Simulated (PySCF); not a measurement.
Geometry relaxation of Si2H6O2

- system: Si2H6O2, SMILES O[SiH2]O[SiH3]
- method: PBE0-D3(BJ)/def2-SVP geometry optimisation, gas phase (PySCF 2.14.0)

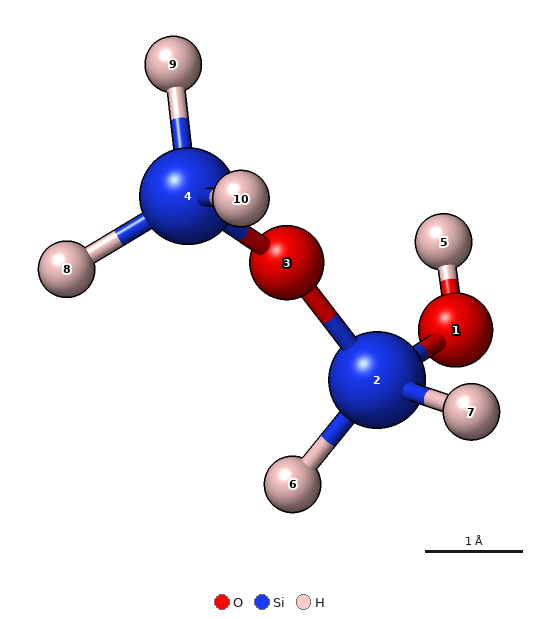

Figure 1. The starting structure (ball-and-stick view, seen at a tilt; atoms are numbered from 1 in the order of the input). Bond lengths as drawn: H–O 0.97 Å, H–Si 1.45 to 1.49 Å and O–Si 1.57 to 1.64 Å.

Results in brief:

```tsv
quantity	value
outcome	converged
total energy	−732.444198 hartree
dipole moment	1.33 D
point group	C1
hardware	1 CPU thread, shared host
wall time	43 s
peak memory	0.39 GiB
```

The input:
```
{"job": {"xc": "PBE0", "basis": "def2-SVP", "d3": "d3bj", "grid": 1, "shake": 0.01, "kind": "geom"}, "charge": 0, "multiplicity": 1}
O      2.434070    -0.503020    -0.045400
Si     0.894480    -1.045460     0.074030
O     -0.102500     0.234450     0.279770
Si    -1.482580     0.954660     0.496010
H      2.594100     0.446830     0.035320
H      0.538040    -1.684860    -1.179600
H      0.809230    -1.889090     1.258160
H     -2.342950     0.649170    -0.659470
H     -1.181240     2.377070     0.604080
H     -2.110210     0.439330     1.744810
```

The first line tells a small driver script what to run in PySCF; the rest is the geometry in Å.

Launch command:
```bash
OMP_NUM_THREADS=1 python <driver script> task.json out
```

What the program printed:
```
step   0  E = -732.43442106  max force = 0.049431
step   1  E = -732.44244600  max force = 0.010410
step   2  E = -732.44282648  max force = 0.004563
step   3  E = -732.44289560  max force = 0.000856
step   4  E = -732.44292672  max force = 0.001425
step   5  E = -732.44301311  max force = 0.005207
step   6  E = -732.44320219  max force = 0.016240
step   7  E = -732.44341891  max force = 0.014159
step   8  E = -732.44329244  max force = 0.004196
step   9  E = -732.44380037  max force = 0.012443
step  10  E = -732.44409799  max force = 0.002483
step  11  E = -732.44413654  max force = 0.000924
step  12  E = -732.44414566  max force = 0.001186
step  13  E = -732.44417069  max force = 0.001828
step  14  E = -732.44418665  max force = 0.001513
step  15  E = -732.44419494  max force = 0.000581
step  16  E = -732.44419781  max force = 0.000328
optimisation converged
```

Trajectory as extended XYZ (Å, eV, eV/Å), 17 frames, from step=0 to step=16:
```
10
Properties=species:S:1:pos:R:3:forces:R:3 step=0 energy=-19930.55577
O     2.4341   -0.5030   -0.0454    0.6919   0.5590  -0.0382
Si    0.8945   -1.0455    0.0740    0.3119   0.3119   0.0644
O    -0.1025    0.2344    0.2798    2.5418  -1.1378  -0.3303
Si   -1.4826    0.9547    0.4960   -2.2397   0.7741   0.5549
H     2.5941    0.4468    0.0353   -0.0728  -0.3397  -0.0270
H     0.5380   -1.6849   -1.1796   -0.2366  -0.5448  -0.5155
H     0.8092   -1.8891    1.2582   -0.1679  -0.5538   0.3933
H    -2.3430    0.6492   -0.6595   -0.4470   0.0951  -0.2720
H    -1.1812    2.3771    0.6041   -0.1709   0.7409   0.0675
H    -2.1102    0.4393    1.7448   -0.2107   0.0951   0.1029
10
Properties=species:S:1:pos:R:3:forces:R:3 step=1 energy=-19930.77414
O     2.5037   -0.5181   -0.0787   -0.0656  -0.1797  -0.0717
Si    0.9501   -1.0737    0.0428   -0.0772  -0.1097   0.0129
O    -0.0592    0.2124    0.2691   -0.5353   0.4147   0.0874
Si   -1.5165    1.0006    0.5081    0.4150  -0.2323  -0.0806
H     2.6500    0.4033    0.1378    0.0218   0.1721   0.0687
H     0.5882   -1.7919   -1.2108    0.0385   0.0392  -0.0253
H     0.8123   -2.0133    1.1940    0.0323   0.0554   0.0227
H    -2.4415    0.7571   -0.6405    0.0533  -0.0429   0.0131
H    -1.2819    2.4723    0.6200    0.0908  -0.0846  -0.0131
H    -2.1623    0.5244    1.7679    0.0265  -0.0322  -0.0142
10
Properties=species:S:1:pos:R:3:forces:R:3 step=2 energy=-19930.78449
O     2.4900   -0.5122   -0.0785    0.0213   0.0149  -0.0390
Si    0.9389   -1.0716    0.0434   -0.0143  -0.0606   0.0081
O    -0.0660    0.2176    0.2691   -0.2179   0.1673   0.0317
Si   -1.5141    0.9961    0.5066    0.2346  -0.1268  -0.0408
H     2.6336    0.4110    0.1475   -0.0075  -0.0132   0.0270
H     0.5861   -1.7843   -1.2156    0.0085   0.0137  -0.0022
H     0.8100   -2.0022    1.2014   -0.0045   0.0207   0.0121
H    -2.4292    0.7437   -0.6454   -0.0118  -0.0112   0.0031
H    -1.2525    2.4596    0.6141    0.0074   0.0008   0.0028
H    -2.1539    0.5152    1.7669   -0.0158  -0.0056  -0.0028
10
Properties=species:S:1:pos:R:3:forces:R:3 step=3 energy=-19930.78637
O     2.4886   -0.5119   -0.0806    0.0090   0.0199  -0.0382
Si    0.9364   -1.0688    0.0438    0.0063  -0.0326   0.0070
O    -0.0659    0.2236    0.2679   -0.0141   0.0406  -0.0024
Si   -1.5106    0.9929    0.5037    0.0440  -0.0315  -0.0070
H     2.6332    0.4081    0.1581   -0.0005  -0.0159   0.0280
H     0.5835   -1.7782   -1.2164    0.0043  -0.0023   0.0043
H     0.8051   -1.9924    1.2066   -0.0097   0.0062   0.0055
H    -2.4260    0.7335   -0.6469   -0.0134   0.0027   0.0003
H    -1.2497    2.4565    0.6106   -0.0125   0.0095   0.0028
H    -2.1517    0.5095    1.7628   -0.0134   0.0034  -0.0004
10
Properties=species:S:1:pos:R:3:forces:R:3 step=4 energy=-19930.78722
O     2.4903   -0.5126   -0.0835   -0.0068   0.0184  -0.0399
Si    0.9369   -1.0663    0.0438    0.0058  -0.0110   0.0099
O    -0.0634    0.2291    0.2657    0.0733  -0.0119  -0.0179
Si   -1.5089    0.9911    0.5002   -0.0590   0.0150   0.0106
H     2.6381    0.4025    0.1716    0.0049  -0.0149   0.0304
H     0.5830   -1.7757   -1.2158    0.0060  -0.0089   0.0053
H     0.8014   -1.9847    1.2101   -0.0092   0.0009   0.0036
H    -2.4264    0.7263   -0.6480   -0.0032   0.0048  -0.0024
H    -1.2567    2.4565    0.6066   -0.0089   0.0046   0.0003
H    -2.1515    0.5068    1.7589   -0.0030   0.0031   0.0000
10
Properties=species:S:1:pos:R:3:forces:R:3 step=5 energy=-19930.78957
O     2.4957   -0.5132   -0.0940   -0.0434   0.0119  -0.0474
Si    0.9390   -1.0568    0.0435   -0.0065   0.0453   0.0172
O    -0.0546    0.2482    0.2570    0.2436  -0.1177  -0.0489
Si   -1.5074    0.9861    0.4883   -0.2678   0.1049   0.0457
H     2.6592    0.3797    0.2228    0.0199  -0.0120   0.0390
H     0.5839   -1.7703   -1.2123    0.0119  -0.0220   0.0060
H     0.7902   -1.9597    1.2204   -0.0057  -0.0080   0.0018
H    -2.4286    0.7027   -0.6538    0.0218   0.0060  -0.0082
H    -1.2846    2.4572    0.5907    0.0046  -0.0082  -0.0056
H    -2.1500    0.4991    1.7470    0.0215  -0.0001   0.0005
10
Properties=species:S:1:pos:R:3:forces:R:3 step=6 energy=-19930.79471
O     2.5120   -0.5024   -0.1284   -0.1400  -0.0113  -0.0087
Si    0.9454   -1.0108    0.0445   -0.0445   0.2220   0.0047
O    -0.0276    0.3242    0.2236    0.6846  -0.3953  -0.1314
Si   -1.5113    0.9700    0.4444   -0.8351   0.3078   0.1368
H     2.7546    0.2580    0.4080    0.0720  -0.0084   0.0390
H     0.5946   -1.7452   -1.1965    0.0122  -0.0488   0.0022
H     0.7505   -1.8577    1.2564    0.0334  -0.0308  -0.0012
H    -2.4345    0.6143   -0.6793    0.0862   0.0114  -0.0245
H    -1.3965    2.4558    0.5317    0.0442  -0.0395  -0.0203
H    -2.1443    0.4667    1.7052    0.0870  -0.0070   0.0034
10
Properties=species:S:1:pos:R:3:forces:R:3 step=7 energy=-19930.80061
O     2.5146   -0.4969   -0.1335   -0.1303  -0.0019  -0.0050
Si    0.9470   -0.9992    0.0441   -0.0440   0.2089   0.0063
O    -0.0266    0.3359    0.2178    0.5899  -0.3523  -0.1161
Si   -1.5200    0.9678    0.4389   -0.7281   0.2604   0.1182
H     2.7785    0.2320    0.4358    0.0675  -0.0121   0.0325
H     0.5976   -1.7407   -1.1931    0.0120  -0.0398   0.0021
H     0.7542   -1.8410    1.2604    0.0278  -0.0269   0.0003
H    -2.4379    0.6012   -0.6854    0.0803   0.0089  -0.0209
H    -1.4197    2.4545    0.5232    0.0442  -0.0379  -0.0185
H    -2.1447    0.4594    1.7016    0.0809  -0.0074   0.0012
10
Properties=species:S:1:pos:R:3:forces:R:3 step=8 energy=-19930.79717
O     2.5449   -0.3805   -0.1279    0.0296  -0.0353   0.2158
Si    0.9674   -0.8348    0.0673   -0.0017   0.0808  -0.0505
O    -0.0238    0.4924    0.1656    0.0562  -0.1526  -0.0552
Si   -1.6119    0.9241    0.3669   -0.0625   0.0633   0.0120
H     3.0374   -0.1585    0.6682   -0.0262   0.0748  -0.0535
H     0.6732   -1.6331   -1.1464   -0.1553   0.0012  -0.0313
H     0.7535   -1.6210    1.3218    0.0961  -0.0176  -0.0215
H    -2.4432    0.4299   -0.7730    0.0231  -0.0026  -0.0038
H    -1.6973    2.4098    0.4334    0.0175  -0.0047  -0.0060
H    -2.1573    0.3445    1.6338    0.0233  -0.0074  -0.0059
10
Properties=species:S:1:pos:R:3:forces:R:3 step=9 energy=-19930.81099
O     2.5249   -0.4109   -0.1353    0.0420   0.0243  -0.1184
Si    0.9608   -0.9084    0.0464    0.0823  -0.1396   0.0480
O    -0.0455    0.3897    0.1840   -0.5253   0.2199   0.0939
Si   -1.6104    0.9409    0.4067    0.6398  -0.1572  -0.0991
H     2.9384    0.0693    0.5872   -0.0489  -0.0125   0.0178
H     0.6200   -1.6935   -1.1702    0.0578   0.0401   0.0106
H     0.8290   -1.7470    1.2769   -0.0588   0.0163   0.0128
H    -2.4613    0.5104   -0.7396   -0.0713  -0.0175   0.0127
H    -1.5627    2.4266    0.4670   -0.0418   0.0305   0.0171
H    -2.1503    0.3959    1.6864   -0.0760  -0.0043   0.0047
10
Properties=species:S:1:pos:R:3:forces:R:3 step=10 energy=-19930.81909
O     2.5220   -0.4332   -0.1409   -0.0281  -0.0278  -0.0164
Si    0.9587   -0.9363    0.0476   -0.0052   0.0789  -0.0020
O    -0.0348    0.3805    0.1913    0.0620  -0.0895  -0.0065
Si   -1.5722    0.9471    0.4094   -0.1277   0.0518   0.0186
H     2.8882    0.1087    0.5637    0.0219   0.0017   0.0127
H     0.6207   -1.7064   -1.1761    0.0257  -0.0055   0.0028
H     0.7929   -1.7652    1.2792    0.0034  -0.0018  -0.0001
H    -2.4534    0.5280   -0.7229    0.0190   0.0031  -0.0033
H    -1.5270    2.4352    0.4774    0.0097  -0.0101  -0.0036
H    -2.1524    0.4145    1.6809    0.0192  -0.0009  -0.0023
10
Properties=species:S:1:pos:R:3:forces:R:3 step=11 energy=-19930.82014
O     2.5245   -0.4232   -0.1408   -0.0040   0.0059  -0.0068
Si    0.9612   -0.9237    0.0491    0.0075   0.0201   0.0000
O    -0.0402    0.3857    0.1890   -0.0475  -0.0313   0.0082
Si   -1.5857    0.9433    0.4061    0.0370   0.0059  -0.0053
H     2.9096    0.0887    0.5762    0.0046  -0.0027   0.0036
H     0.6322   -1.7000   -1.1730    0.0077   0.0014  -0.0019
H     0.8013   -1.7532    1.2817   -0.0025   0.0050   0.0025
H    -2.4577    0.5183   -0.7301    0.0000  -0.0017  -0.0001
H    -1.5454    2.4310    0.4724   -0.0015  -0.0005   0.0007
H    -2.1568    0.4061    1.6789   -0.0012  -0.0021  -0.0010
10
Properties=species:S:1:pos:R:3:forces:R:3 step=12 energy=-19930.82039
O     2.5250   -0.4145   -0.1404    0.0033   0.0131  -0.0006
Si    0.9637   -0.9205    0.0497    0.0133   0.0043  -0.0001
O    -0.0447    0.3828    0.1890   -0.0610  -0.0177   0.0079
Si   -1.5909    0.9400    0.4050    0.0596   0.0001  -0.0091
H     2.9139    0.0894    0.5802   -0.0009  -0.0040   0.0002
H     0.6413   -1.6991   -1.1727    0.0004   0.0032  -0.0011
H     0.8071   -1.7500    1.2827   -0.0010   0.0041   0.0015
H    -2.4607    0.5149   -0.7326   -0.0041  -0.0023   0.0003
H    -1.5501    2.4276    0.4712   -0.0045   0.0014   0.0016
H    -2.1616    0.4022    1.6775   -0.0051  -0.0023  -0.0006
10
Properties=species:S:1:pos:R:3:forces:R:3 step=13 energy=-19930.82107
O     2.5261   -0.3707   -0.1380    0.0229   0.0260   0.0122
Si    0.9769   -0.9124    0.0519    0.0298  -0.0380  -0.0019
O    -0.0672    0.3595    0.1911   -0.0780   0.0202   0.0070
Si   -1.6111    0.9236    0.4013    0.0940  -0.0114  -0.0166
H     2.9197    0.1148    0.5927   -0.0155  -0.0045  -0.0047
H     0.6834   -1.6983   -1.1731   -0.0203   0.0060   0.0020
H     0.8399   -1.7452    1.2852    0.0053   0.0006  -0.0028
H    -2.4756    0.5037   -0.7417   -0.0131  -0.0028   0.0010
H    -1.5621    2.4109    0.4687   -0.0119   0.0057   0.0035
H    -2.1871    0.3870    1.6715   -0.0133  -0.0019   0.0003
10
Properties=species:S:1:pos:R:3:forces:R:3 step=14 energy=-19930.82150
O     2.5249   -0.3275   -0.1353    0.0288   0.0253   0.0112
Si    0.9908   -0.9111    0.0533    0.0332  -0.0490  -0.0043
O    -0.0892    0.3281    0.1953   -0.0606   0.0324   0.0090
Si   -1.6264    0.9074    0.3996    0.0778  -0.0116  -0.0173
H     2.9112    0.1589    0.5986   -0.0201  -0.0042  -0.0035
H     0.7213   -1.7005   -1.1747   -0.0255   0.0044   0.0035
H     0.8769   -1.7496    1.2849    0.0071  -0.0013  -0.0041
H    -2.4897    0.4982   -0.7481   -0.0140  -0.0017   0.0008
H    -1.5638    2.3942    0.4698   -0.0129   0.0066   0.0037
H    -2.2132    0.3746    1.6663   -0.0138  -0.0010   0.0009
10
Properties=species:S:1:pos:R:3:forces:R:3 step=15 energy=-19930.82173
O     2.5216   -0.2851   -0.1336    0.0204   0.0129  -0.0003
Si    1.0057   -0.9155    0.0541    0.0175  -0.0299  -0.0074
O    -0.1103    0.2900    0.2012   -0.0126   0.0218   0.0142
Si   -1.6369    0.8915    0.3996    0.0191  -0.0028  -0.0126
H     2.8881    0.2185    0.5987   -0.0134  -0.0031   0.0022
H     0.7541   -1.7063   -1.1768   -0.0148   0.0001   0.0031
H     0.9190   -1.7611    1.2826    0.0046  -0.0016  -0.0025
H    -2.5019    0.4993   -0.7530   -0.0070  -0.0001   0.0002
H    -1.5565    2.3777    0.4758   -0.0070   0.0032   0.0023
H    -2.2400    0.3640    1.6609   -0.0067  -0.0005   0.0008
10
Properties=species:S:1:pos:R:3:forces:R:3 step=16 energy=-19930.82180
O     2.5217   -0.2820   -0.1347    0.0081   0.0025  -0.0051
Si    1.0078   -0.9179    0.0540   -0.0015  -0.0073  -0.0074
O    -0.1106    0.2860    0.2029    0.0070   0.0075   0.0169
Si   -1.6357    0.8906    0.3999   -0.0056  -0.0012  -0.0092
H     2.8812    0.2275    0.5969   -0.0050  -0.0004   0.0042
H     0.7524   -1.7085   -1.1761   -0.0035  -0.0007   0.0011
H     0.9255   -1.7643    1.2821    0.0031  -0.0005  -0.0009
H    -2.5011    0.5027   -0.7541   -0.0007   0.0005  -0.0003
H    -1.5546    2.3767    0.4798   -0.0010   0.0001   0.0008
H    -2.2437    0.3620    1.6587   -0.0010  -0.0004  -0.0001
```

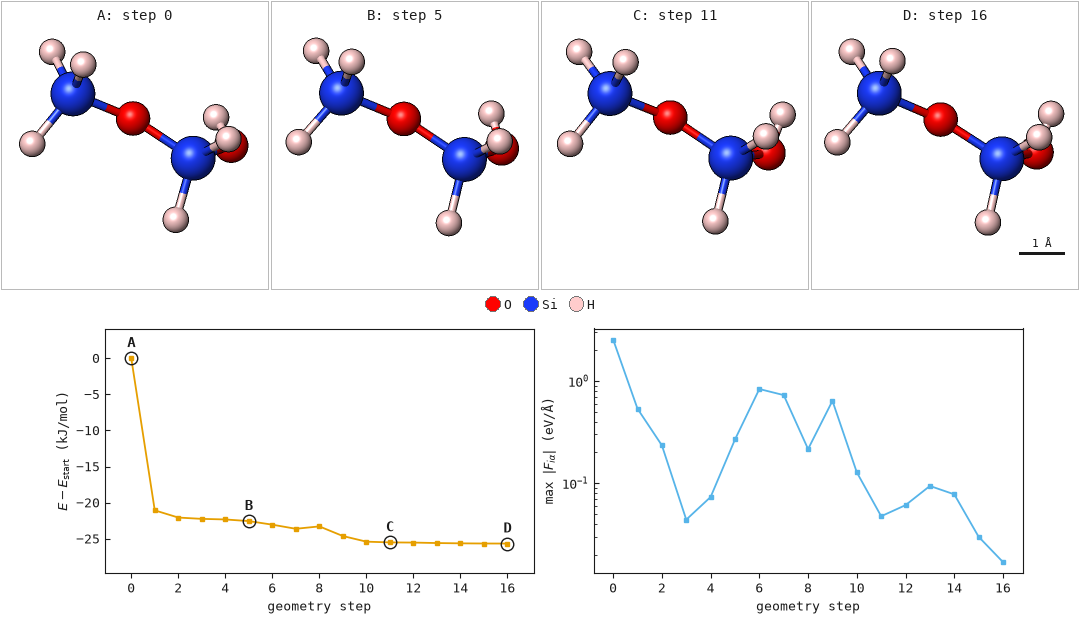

Figure 2. Frames of the relaxation (ball-and-stick view, seen at a tilt) above the curves, on which the letters mark them (steps are counted from 0).

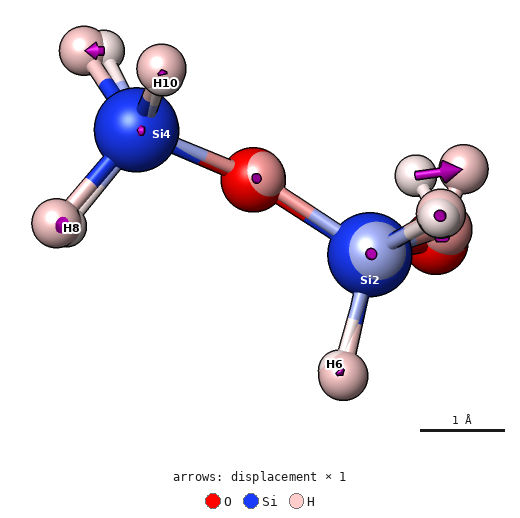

Figure 3. Start (faint) and end (solid) with the displacements as pink arrows, at true length (ball-and-stick view, seen at a tilt). The two geometries are laid on each other by the best rigid fit. The largest move after the best rigid fit is that of H5, 0.61 Å. Largest moves by element: H 0.61 Å, O 0.27 Å, Si 0.12 Å. Among the contacts that change: O3–Si4 1.572 → 1.652 Å, Si2–H7 1.456 → 1.494 Å, Si2–H6 1.452 → 1.484 Å, Si4–H8 1.473 → 1.494 Å. Among the angles that change: H6–Si2–H7 115.6° → 111.7°, O1–Si2–H7 107.8° → 111.2°, H8–Si4–H9 112.4° → 109.4°. The energy falls by 25.7 kJ/mol in 16 geometry steps. The largest force component goes from 2.5 to 0.017 eV/Å. (Atoms are counted from 1 in the order of the input.)

Hardware: one thread of Arm Neoverse V2. The machine was shared with other jobs.
